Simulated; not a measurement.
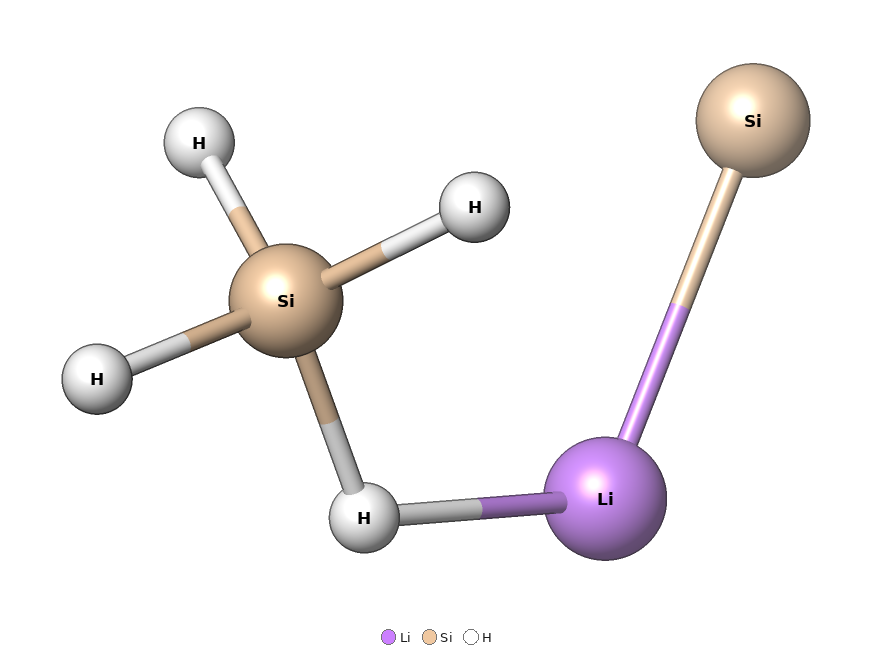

The picture comes from a calculation with the program.

Ball-and-stick drawing of a structure. Every bond is drawn as one stick, whatever its order.

Charge 0, doublet.

What does the picture show?

It has 7 atoms: 4 hydrogen, 1 lithium and 2 silicon (H4LiSi2). It is an open-shell species. Coordination: 1 Li bent; 1 Si tetrahedral.

The PBE0-D4/def2-TZVP run behind this (7 atoms in its input) took 2.2 min of wall time on 2 threads of Arm Neoverse V2. The host was shared, and the program was a development build.
